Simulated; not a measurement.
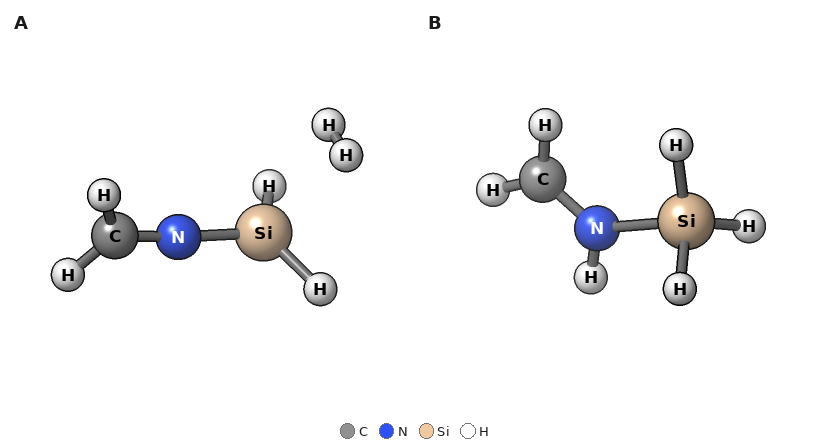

2 stationary structures of one formula. The species has charge +1 and is a spin singlet. Geometries: PBE-D4/def2-SVP. Electronic energies: PBE-D4/def2-SVP, without zero-point energy. No frequency run is at hand to confirm each as a minimum. Each is one conformer, not always the lowest.

Which is lowest in energy, and by how much?

B is lowest; A lies 42.6 kcal/mol above it.

Cost: of two timed runs behind this (inputs of 9 atoms), the shorter needed 26 s of wall time and the longer 37 s, on 2 threads of Intel Xeon Platinum 8259CL. The hosts were shared, and the program was a development build.
